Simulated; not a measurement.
**C2H7AlF2: density, localisation and related maps**

Input

```
crystal:
  periodic: [false, false, false]
  atoms:
    - {symbol: Al, position_ang: [-0.649297, -0.199185, 0.075892]}
    - {symbol: F, position_ang: [-0.173205, -1.347620, -1.419997]}
    - {symbol: C, position_ang: [0.152834, -0.828397, 1.720491]}
    - {symbol: F, position_ang: [-2.294165, -0.026146, -0.031221]}
    - {symbol: H, position_ang: [0.170869, -0.394413, -1.625029]}
    - {symbol: C, position_ang: [0.334986, 1.153081, -1.098049]}
    - {symbol: H, position_ang: [0.027383, -0.100979, 2.528187]}
    - {symbol: H, position_ang: [1.224946, -1.013479, 1.609199]}
    - {symbol: H, position_ang: [-0.313115, -1.759744, 2.055685]}
    - {symbol: H, position_ang: [-0.384312, 1.976696, -1.147895]}
    - {symbol: H, position_ang: [0.692840, 1.061018, -2.136528]}
    - {symbol: H, position_ang: [1.210136, 1.479068, -0.530634]}
basis:
  gaussian: {orbitals: def2-TZVPP}
hamiltonian: {xc: pbe0, dispersion: d4}
output: {orbitals: {seedname: orbitals}}
```

Command:

```sh
dft run in.yaml --threads 8 --pin off --events-out ev --progress --plain --max-ram 19148MiB
```

A transition-state structure; geometry: PBE0-D4/def2-TZVP.

The calculation used RKS PBE0-D4/def2-TZVPP.

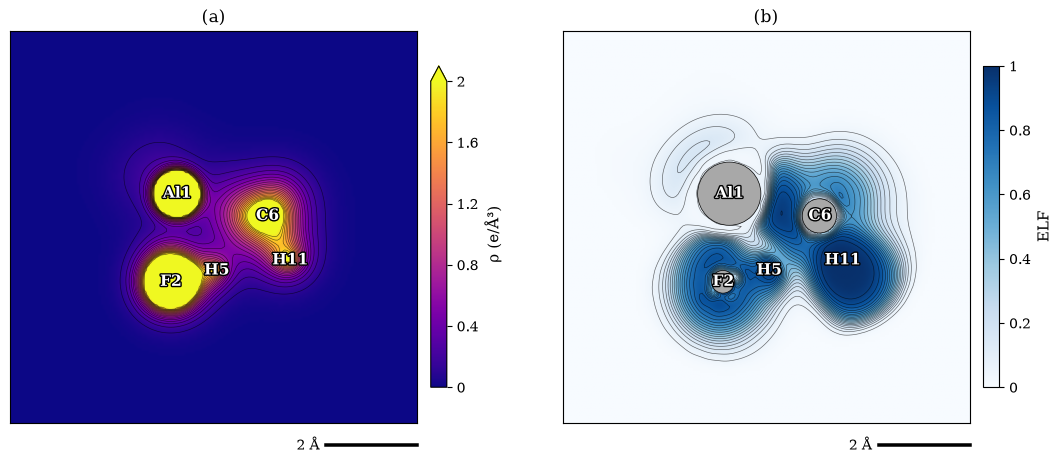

Figure 1. (a) total electron density; (b) electron localisation function on the plane of atoms F2, Al1 and C6. Grey discs cover the atomic cores in the ELF map.

> Interpret the plot.

- Atoms in the plane: Al, F, H and C.
- F–H (1.03 Å): ρ at the midpoint is about 3.7 e/Å³; the ELF climbs to about 0.95 towards the hydrogen, as it does in any bond to H.
- C–Al (2.04 Å): the density is about 0.61 e/Å³ at the midpoint; the ELF peaks at about 0.95 between the atoms; a shared but strongly polarised pair.
- C–H (1.10 Å): ρ is about 1.9 e/Å³ halfway; the ELF climbs to about 1 towards the hydrogen; an ordinary covalent bond to hydrogen.
- The ELF also peaks beside F2, away from the bonds: lone-pair regions.

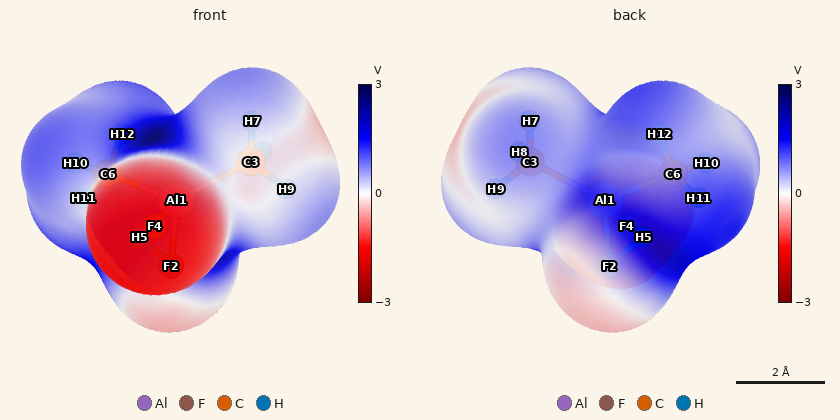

Figure 2. The electrostatic potential painted on the density surface at 0.002 e/bohr³, seen from the front and from behind; the colour scale runs from red (negative) to blue (positive).

> Which sites attract a positive test charge, and which a negative one?

A positive charge is drawn to the negative regions and a negative charge to the positive ones. The most negative region (about −1.6 V) lies over F4, the most positive (about +2.5 V) over Al1.

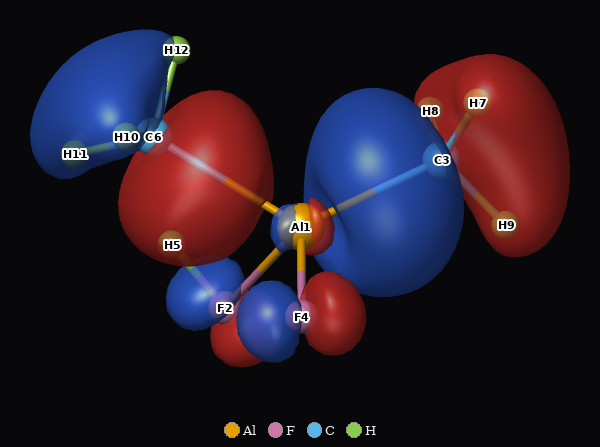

Figure 3. The HOMO at ±0.1 Å⁻³ᐟ² (blue and red are the two phases), seen across its widest extent.

> Where does this orbital lie, and at what energy?

By Hirshfeld shares it lies mainly on C3 (about 35 %), C6 (about 20 %) and Al1 (about 15 %). Its energy is −8.17 eV.

The PBE0-D4/def2-TZVPP run behind this (12 atoms in its input) took 0.9 s of wall time on 8 threads of Intel Xeon Platinum 8559C. The host was shared, and the program was a development build.
